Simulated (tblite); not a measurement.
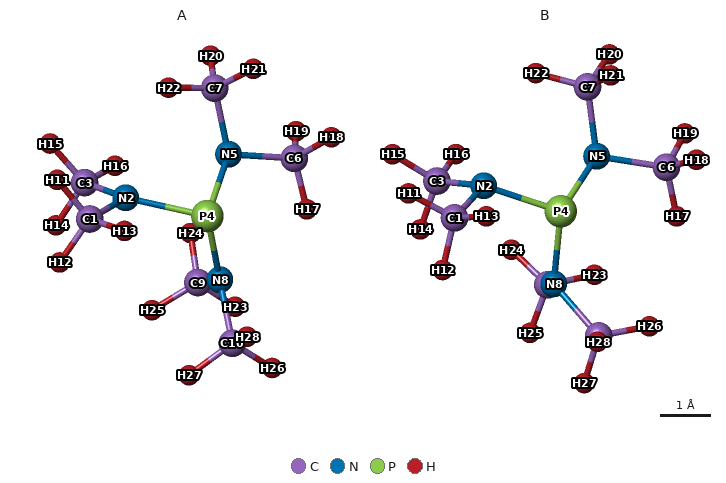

Two geometries of C$_{6}$H$_{18}$N$_{3}$P, drawn at one scale. One is the start of a relaxation, the other its converged end. A ball-and-stick model, seen at a tilt.

Theory: GFN2-xTB geometry optimisation, gas phase (tblite 0.8.0). 

### Which of the two is the end point?

Structure A is the relaxed one. The atom that moves furthest after the best rigid fit is H24 (0.92 Å). By element the largest moves are H 0.92 Å, N 0.60 Å, C 0.31 Å, P 0.31 Å. Some distances before and after: P4–N5 1.696 → 1.734 Å, N8–C10 1.468 → 1.443 Å, N5–C7 1.475 → 1.451 Å, N2–P4 1.693 → 1.708 Å. Bond angles that change, for instance: N2–P4–N5 109.2° → 96.1°, C3–N2–P4 118.2° → 125.9°, P4–N8–C9 119.2° → 125.9°. Among other motions, groups turn about C1–N2 by about 20°. Over 132 geometry steps the energy falls by 18.6 kcal/mol.

The GFN2-xTB geometry optimisation behind this (28 atoms in its input) took 1.5 s of wall time on one thread of Arm Neoverse V1, with a peak memory of 0.18 GiB. The host was shared with other jobs.
